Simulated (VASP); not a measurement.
## Geometry relaxation, with input and output: Fe (part 1 of 4)

System: Fe (slab, 16 atoms in the cell).
Method: Kohn-Sham DFT of a periodic cell, PBEsol, VASP PAW PBE potentials, recommended, spin-polarised (VASP 6.6.1).

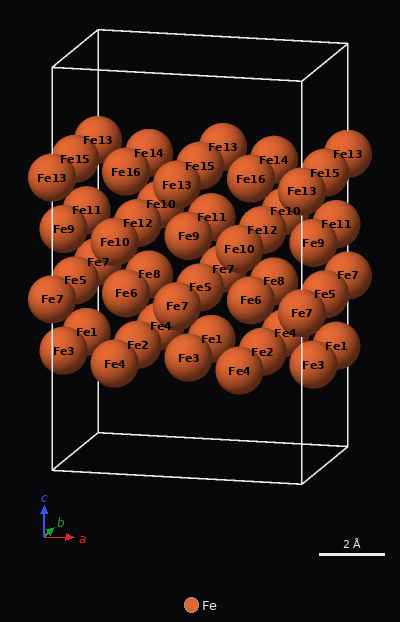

**Figure 1.** The input geometry (spheres-only view of the 2 × 1 repeat of the cell, with the vacuum cut short, seen slightly off an axis; atoms are numbered from 1 in the order of the input).

INCAR:
```
SYSTEM = Fe
PREC = Accurate
ENCUT = 520
EDIFF = 1E-6
ISMEAR = 1
SIGMA = 0.1
LREAL = .FALSE.
LASPH = .TRUE.
NELM = 120
ALGO = Fast
ISIF = 2
LWAVE = .FALSE.
LCHARG = .FALSE.
ISPIN = 2
MAGMOM = 2.5 2.5 2.5 2.5 2.5 2.5 2.5 2.5 2.5 2.5 2.5 2.5 2.5 2.5 2.5 2.5
LORBIT = 11
LMAXMIX = 4
LDIPOL = .TRUE.
IDIPOL = 3
DIPOL = 0.5 0.5 0.500
GGA = PS
IBRION = 2
NSW = 90
EDIFFG = -0.02
KPAR = 4
```

KPOINTS:
```
Automatic mesh
0
G
  8 6 1
  0 0 0
```

POSCAR:
```
Fe
1.0
    4.0044022200      0.0000000000      0.0000000000
    0.0000000000      5.6630800000      0.0000000000
    0.0000000000      0.0000000000     30.3049639600
Fe
16
Direct
    1.0000000000      0.7500000000      0.4044051500
    0.5000000000      0.5000000000      0.4044051500
    1.0000000000      0.2500000000      0.4044051500
    0.5000000000      0.0000000000      0.4044051500
    1.0000000000      0.5000000000      0.4681350500
    0.5000000000      0.2500000000      0.4681350500
    1.0000000000      0.0000000000      0.4681350500
    0.5000000000      0.7500000000      0.4681350500
    1.0000000000      0.2500000000      0.5318682400
    0.5000000000      0.0000000000      0.5318682400
    1.0000000000      0.7500000000      0.5318682400
    0.5000000000      0.5000000000      0.5318682400
    1.0000000000      0.0000000000      0.5955948500
    0.5000000000      0.7500000000      0.5955948500
    1.0000000000      0.5000000000      0.5955948500
    0.5000000000      0.2500000000      0.5955948500
```

Run on 4 threads of Intel Xeon (Granite Rapids), 64 GiB of memory available, shared host.

Run as:
```bash
cat potpaw_PBE.64/Fe/POTCAR > POTCAR
mpirun -np 4 vasp_std > vasp.out
```

OSZICAR:
```
N       E                     dE             d eps       ncg     rms          rms(c)
DAV:   1     0.107543191347E+04    0.10754E+04   -0.50613E+04  7680   0.123E+03
DAV:   2    -0.754328836651E+02   -0.11509E+04   -0.10714E+04  7680   0.322E+02
DAV:   3    -0.148778659436E+03   -0.73346E+02   -0.64830E+02  8392   0.117E+02
DAV:   4    -0.152432330602E+03   -0.36537E+01   -0.35054E+01  8424   0.307E+01
DAV:   5    -0.152543533742E+03   -0.11120E+00   -0.11064E+00  9600   0.385E+00    0.462E+01
RMM:   6    -0.172286288134E+03   -0.19743E+02   -0.19679E+02  7719   0.863E+01    0.954E+01
RMM:   7    -0.170197247044E+03    0.20890E+01   -0.71750E+01  7729   0.435E+01    0.902E+01
RMM:   8    -0.122450970818E+03    0.47746E+02   -0.25695E+01  7719   0.318E+01    0.263E+01
RMM:   9    -0.126575886518E+03   -0.41249E+01   -0.42962E+00  7716   0.116E+01    0.132E+01
RMM:  10    -0.129933079511E+03   -0.33572E+01   -0.36784E+00  7770   0.722E+00    0.804E+00
RMM:  11    -0.131690024247E+03   -0.17569E+01   -0.27259E+00  7833   0.438E+00    0.337E+00
RMM:  12    -0.132477770511E+03   -0.78775E+00   -0.76619E-01  7794   0.256E+00    0.442E+00
RMM:  13    -0.132988379724E+03   -0.51061E+00   -0.47064E-01  7923   0.183E+00    0.247E+00
RMM:  14    -0.133676832923E+03   -0.68845E+00   -0.52877E-01  8066   0.174E+00    0.116E+00
RMM:  15    -0.133941078910E+03   -0.26425E+00   -0.19029E-01  7924   0.922E-01    0.751E-01
RMM:  16    -0.134155535726E+03   -0.21446E+00   -0.13664E-01  8189   0.959E-01    0.838E-01
RMM:  17    -0.134352214276E+03   -0.19668E+00   -0.14515E-01  8130   0.665E-01    0.525E-01
RMM:  18    -0.134378693090E+03   -0.26479E-01   -0.33121E-02  7932   0.362E-01    0.462E-01
RMM:  19    -0.134387581957E+03   -0.88889E-02   -0.36056E-03  7756   0.255E-01    0.421E-01
RMM:  20    -0.134405588572E+03   -0.18007E-01   -0.42345E-03  7831   0.179E-01    0.365E-01
RMM:  21    -0.134419989787E+03   -0.14401E-01   -0.20910E-03  7890   0.983E-02    0.277E-01
RMM:  22    -0.134428170986E+03   -0.81812E-02   -0.67251E-04  7748   0.108E-01    0.307E-01
RMM:  23    -0.134447112147E+03   -0.18941E-01   -0.21444E-03  8043   0.801E-02    0.245E-01
RMM:  24    -0.134451616363E+03   -0.45042E-02   -0.21274E-04  7815   0.383E-02    0.198E-01
RMM:  25    -0.134457000575E+03   -0.53842E-02   -0.97462E-05  7776   0.251E-02    0.153E-01
RMM:  26    -0.134474206934E+03   -0.17206E-01   -0.61639E-05  7817   0.210E-02    0.131E-01
RMM:  27    -0.134481355586E+03   -0.71487E-02   -0.70262E-05  7938   0.181E-02    0.994E-02
RMM:  28    -0.134483176757E+03   -0.18212E-02   -0.17051E-04  8249   0.171E-02    0.864E-02
RMM:  29    -0.134482844758E+03    0.33200E-03   -0.36099E-05  7488   0.106E-02    0.731E-02
RMM:  30    -0.134482665436E+03    0.17932E-03   -0.24705E-06  5473   0.468E-03    0.695E-02
RMM:  31    -0.134482565179E+03    0.10026E-03   -0.19072E-06  4930   0.462E-03    0.617E-02
RMM:  32    -0.134482676146E+03   -0.11097E-03   -0.45189E-06  5789   0.624E-03    0.473E-02
RMM:  33    -0.134483456212E+03   -0.78007E-03   -0.19189E-05  7155   0.117E-02    0.255E-02
RMM:  34    -0.134483858526E+03   -0.40231E-03   -0.51451E-06  5727   0.683E-03    0.167E-02
RMM:  35    -0.134484103378E+03   -0.24485E-03   -0.44349E-06  4871   0.380E-03    0.105E-02
RMM:  36    -0.134484185248E+03   -0.81870E-04   -0.13194E-06  4505   0.258E-03    0.732E-03
RMM:  37    -0.134484213947E+03   -0.28698E-04   -0.13818E-06  4486   0.263E-03    0.390E-03
RMM:  38    -0.134484228362E+03   -0.14415E-04   -0.98695E-07  4234   0.152E-03    0.222E-03
RMM:  39    -0.134484232205E+03   -0.38435E-05   -0.17321E-07  3641   0.125E-03    0.820E-04
RMM:  40    -0.134484238068E+03   -0.58630E-05   -0.17318E-07  2935   0.871E-04    0.315E-04
RMM:  41    -0.134484241889E+03   -0.38208E-05   -0.18034E-07  2661   0.817E-04    0.281E-04
RMM:  42    -0.134484243304E+03   -0.14152E-05   -0.56147E-08  1543   0.621E-04    0.163E-04
RMM:  43    -0.134484243935E+03   -0.63069E-06   -0.20005E-08  1441   0.585E-04
   1 F= -.13448424E+03 E0= -.13448110E+03  d E =-.134484E+03  mag=    37.7739
       N       E                     dE             d eps       ncg     rms          rms(c)
DAV:   1    -0.134479382990E+03    0.48603E-02   -0.24865E+00  7856   0.451E+00    0.101E+00
RMM:   2    -0.134533224789E+03   -0.53842E-01   -0.63494E-02  7722   0.150E+00    0.299E+00
RMM:   3    -0.134501182479E+03    0.32042E-01   -0.45063E-02  7711   0.131E+00    0.156E+00
RMM:   4    -0.134491158246E+03    0.10024E-01   -0.63312E-03  7707   0.528E-01    0.155E-01
RMM:   5    -0.134491023231E+03    0.13501E-03   -0.13097E-03  8035   0.142E-01    0.769E-02
RMM:   6    -0.134490876083E+03    0.14715E-03   -0.22974E-04  7853   0.742E-02    0.484E-02
RMM:   7    -0.134490889904E+03   -0.13821E-04   -0.78953E-05  7820   0.325E-02    0.416E-02
RMM:   8    -0.134490909642E+03   -0.19738E-04   -0.16880E-05  7686   0.216E-02    0.126E-02
RMM:   9    -0.134490943731E+03   -0.34090E-04   -0.73949E-06  6889   0.822E-03    0.100E-02
RMM:  10    -0.134490981881E+03   -0.38149E-04   -0.32963E-06  5166   0.534E-03    0.996E-03
RMM:  11    -0.134491015502E+03   -0.33622E-04   -0.56787E-06  5341   0.491E-03    0.530E-03
RMM:  12    -0.134490993628E+03    0.21875E-04   -0.65135E-06  5151   0.376E-03    0.505E-03
RMM:  13    -0.134490932334E+03    0.61294E-04   -0.25596E-06  4786   0.255E-03    0.584E-03
RMM:  14    -0.134490881783E+03    0.50551E-04   -0.65272E-07  4372   0.169E-03    0.296E-03
RMM:  15    -0.134490904025E+03   -0.22242E-04   -0.42724E-07  4157   0.145E-03    0.225E-03
RMM:  16    -0.134490933153E+03   -0.29128E-04   -0.11370E-06  4073   0.147E-03    0.147E-03
RMM:  17    -0.134490951295E+03   -0.18142E-04   -0.17898E-06  3791   0.151E-03    0.101E-03
RMM:  18    -0.134490974629E+03   -0.23334E-04   -0.91833E-07  3387   0.120E-03    0.838E-04
RMM:  19    -0.134491013652E+03   -0.39023E-04   -0.73863E-07  3309   0.114E-03    0.621E-04
RMM:  20    -0.134491057297E+03   -0.43644E-04   -0.40975E-07  2457   0.888E-04    0.686E-04
RMM:  21    -0.134491105730E+03   -0.48433E-04   -0.27343E-07  2325   0.826E-04    0.408E-04
RMM:  22    -0.134491135219E+03   -0.29489E-04   -0.12965E-07  1876   0.736E-04    0.171E-04
RMM:  23    -0.134491145112E+03   -0.98925E-05   -0.62035E-08  1348   0.638E-04    0.103E-04
RMM:  24    -0.134491146621E+03   -0.15092E-05   -0.17048E-08  1125   0.583E-04    0.781E-05
RMM:  25    -0.134491146977E+03   -0.35640E-06   -0.30790E-09   756   0.524E-04
   2 F= -.13449115E+03 E0= -.13448798E+03  d E =-.690304E-02  mag=    37.7928
```

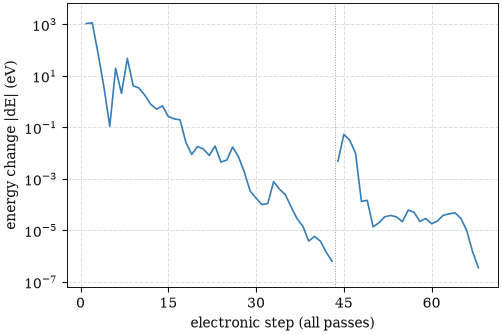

**Figure 2.** Convergence of the self-consistent field: energy change |dE| against the electronic step. Each stretch between dotted lines is the SCF of one geometry step of a relaxation. The 2 ionic steps take 25 to 43 electronic steps each. The density is held fixed in the first few steps, and dE rises again when its update begins.

Parts of OUTCAR:
```
SYSTEM = Fe
   PREC = Accurate
   ENCUT = 520
   EDIFF = 1E-6
   ISMEAR = 1
   LREAL = .FALSE.
   LASPH = .TRUE.
   NELM = 120
   ISIF = 2
   ISPIN = 2
   LORBIT = 11
   GGA = PS
   IBRION = 2
   NSW = 90
   EDIFFG = -0.02

 ion  position               nearest neighbor table
   1  0.000  0.750  0.404-   5 2.39   7 2.39   2 2.45   4 2.45   2 2.45   4 2.45   8 2.78   8 2.78
                             3 2.83   3 2.83
   2  0.500  0.500  0.404-   6 2.39   8 2.39   1 2.45   3 2.45   1 2.45   3 2.45   5 2.78   5 2.78
                             4 2.83   4 2.83
   3  0.000  0.250  0.404-   5 2.39   7 2.39   2 2.45   4 2.45   2 2.45   4 2.45   6 2.78   6 2.78
                             1 2.83   1 2.83
   4  0.500  0.000  0.404-   6 2.39   8 2.39   1 2.45   3 2.45   1 2.45   3 2.45   7 2.78   7 2.78
                             2 2.83   2 2.83
   5  0.000  0.500  0.468-   1 2.39   3 2.39   9 2.39  11 2.39   6 2.45   8 2.45   6 2.45   8 2.45
                             2 2.78   2 2.78  12 2.78  12 2.78   7 2.83   7 2.83
   6  0.500  0.250  0.468-   2 2.39   4 2.39  10 2.39  12 2.39   5 2.45   7 2.45   5 2.45   7 2.45
                             3 2.78   3 2.78   9 2.78   9 2.78   8 2.83   8 2.83
   7  0.000  0.000  0.468-   1 2.39   3 2.39   9 2.39  11 2.39   6 2.45   8 2.45   6 2.45   8 2.45
                             4 2.78   4 2.78  10 2.78  10 2.78   5 2.83   5 2.83
   8  0.500  0.750  0.468-   2 2.39   4 2.39  10 2.39  12 2.39   5 2.45   7 2.45   5 2.45   7 2.45
                             1 2.78   1 2.78  11 2.78  11 2.78   6 2.83   6 2.83
   9  0.000  0.250  0.532-  13 2.39  15 2.39   5 2.39   7 2.39  10 2.45  12 2.45  10 2.45  12 2.45
                            16 2.78  16 2.78   6 2.78   6 2.78  11 2.83  11 2.83
  10  0.500  0.000  0.532-  14 2.39  16 2.39   6 2.39   8 2.39   9 2.45  11 2.45   9 2.45  11 2.45
                            13 2.78  13 2.78   7 2.78   7 2.78  12 2.83  12 2.83
  11  0.000  0.750  0.532-  13 2.39  15 2.39   5 2.39   7 2.39  10 2.45  12 2.45  10 2.45  12 2.45
                            14 2.78  14 2.78   8 2.78   8 2.78   9 2.83   9 2.83
  12  0.500  0.500  0.532-  14 2.39  16 2.39   6 2.39   8 2.39   9 2.45  11 2.45   9 2.45  11 2.45
                            15 2.78  15 2.78   5 2.78   5 2.78  10 2.83  10 2.83
  13  0.000  0.000  0.596-   9 2.39  11 2.39  14 2.45  16 2.45  14 2.45  16 2.45  10 2.78  10 2.78
                            15 2.83  15 2.83
  14  0.500  0.750  0.596-  10 2.39  12 2.39  13 2.45  15 2.45  13 2.45  15 2.45  11 2.78  11 2.78
                            16 2.83  16 2.83
  15  0.000  0.500  0.596-   9 2.39  11 2.39  14 2.45  16 2.45  14 2.45  16 2.45  12 2.78  12 2.78
                            13 2.83  13 2.83
  16  0.500  0.250  0.596-  10 2.39  12 2.39  13 2.45  15 2.45  13 2.45  15 2.45   9 2.78   9 2.78
                            14 2.83  14 2.83

  LATTYP: Found a simple orthorhombic cell.
 ALAT       =     4.0044022200
 B/A-ratio  =     1.4142135802
 C/A-ratio  =     7.5679120865

  Lattice vectors:

 A1 = (   4.0044022200,   0.0000000000,   0.0000000000)
 A2 = (   0.0000000000,   5.6630800000,   0.0000000000)
 A3 = (   0.0000000000,   0.0000000000,  30.3049639600)

Analysis of symmetry for initial positions (statically):
=====================================================================
 Subroutine PRICEL returns following result:

  LATTYP: Found a base centered orthorhombic cell.
 ALAT       =     2.8315400000
 B/A-ratio  =     1.4142135446
 C/A-ratio  =    10.7026437769

  Lattice vectors:

 A1 = (  -2.0022011100,  -1.4157700000,   0.0000000000)
 A2 = (   2.0022011100,  -1.4157700000,   0.0000000000)
 A3 = (   0.0000000000,   0.0000000000,  30.3049639600)

   4 primitive cells build up your supercell.

 Routine SETGRP: Setting up the symmetry group for a
 simple orthorhombic supercell.

 Subroutine GETGRP returns: Found  8 space group operations
 (whereof  4 operations were pure point group operations)
 out of a pool of  8 trial point group operations.

The static configuration has the point symmetry C_2v.
 The point group associated with its full space group is D_2h.

Analysis of symmetry for dynamics (positions and initial velocities):
=====================================================================
 Subroutine PRICEL returns following result:

  LATTYP: Found a base centered orthorhombic cell.
 ALAT       =     2.8315400000
 B/A-ratio  =     1.4142135446
 C/A-ratio  =    10.7026437769

  Lattice vectors:

 A1 = (  -2.0022011100,  -1.4157700000,   0.0000000000)
 A2 = (   2.0022011100,  -1.4157700000,   0.0000000000)
 A3 = (   0.0000000000,   0.0000000000,  30.3049639600)

   4 primitive cells build up your supercell.

 Routine SETGRP: Setting up the symmetry group for a
 simple orthorhombic supercell.

 Subroutine GETGRP returns: Found  8 space group operations
 (whereof  4 operations were pure point group operations)
 out of a pool of  8 trial point group operations.

The dynamic configuration has the point symmetry C_2v.
 The point group associated with its full space group is D_2h.

Analysis of structural, dynamic, and magnetic symmetry:
=====================================================================
 Subroutine PRICEL returns following result:

  LATTYP: Found a base centered orthorhombic cell.
 ALAT       =     2.8315400000
 B/A-ratio  =     1.4142135446
 C/A-ratio  =    10.7026437769

  Lattice vectors:

 A1 = (  -2.0022011100,  -1.4157700000,   0.0000000000)
 A2 = (   2.0022011100,  -1.4157700000,   0.0000000000)
 A3 = (   0.0000000000,   0.0000000000,  30.3049639600)

   4 primitive cells build up your supercell.

 Routine SETGRP: Setting up the symmetry group for a
 simple orthorhombic supercell.

 Subroutine GETGRP returns: Found  8 space group operations
 (whereof  4 operations were pure point group operations)
 out of a pool of  8 trial point group operations.

The overall configuration has the point symmetry C_2v.
 The point group associated with its full space group is D_2h.

 Subroutine INISYM returns: Found  8 space group operations
 (whereof  4 operations are pure point group operations),
 and found     4 'primitive' translations

----------------------------------------------------------------------------------------

                                     Primitive cell

  volume of cell :     171.8083

  direct lattice vectors                    reciprocal lattice vectors
    -2.002201110 -1.415770000  0.000000000    -0.249725164 -0.353164709  0.000000000
     2.002201110 -1.415770000  0.000000000     0.249725164 -0.353164709  0.000000000
     0.000000000  0.000000000 30.304963960     0.000000000  0.000000000  0.032997894

  length of vectors
     2.452185551  2.452185551 30.304963960     0.432536668  0.432536668  0.032997894

  position of ions in fractional coordinates (direct lattice)
     0.500000000  0.500000000  0.404405150
     0.000000000  0.000000000  0.468135050
     0.500000000  0.500000000  0.531868240
     0.000000000  0.000000000  0.595594850

  ion indices of the primitive-cell ions
   primitive index   ion index
                 1           1
                 2           5
                 3          11
                 4          13

----------------------------------------------------------------------------------------

 KPOINTS: Automatic mesh

Automatic generation of k-mesh.
 Grid dimensions read from file:
 generate k-points for:    8    6    1

 Generating k-lattice:

  Cartesian coordinates                     Fractional coordinates (reciprocal lattice)
     0.031215645  0.000000000  0.000000000     0.125000000  0.000000000  0.000000000
     0.000000000  0.029430392  0.000000000     0.000000000  0.166666667  0.000000000
     0.000000000  0.000000000  0.032997894     0.000000000  0.000000000  1.000000000

  Length of vectors
     0.031215645  0.029430392  0.032997894

  Shift w.r.t. Gamma in fractional coordinates (k-lattice)
     0.000000000  0.000000000  0.000000000
```

Cost: the PBEsol relaxation behind this (16 atoms in its input) took 47 min of wall time on 4 MPI ranks of Intel Xeon 6975P-C (Granite Rapids). The machine was shared with other jobs, which can slow a run.
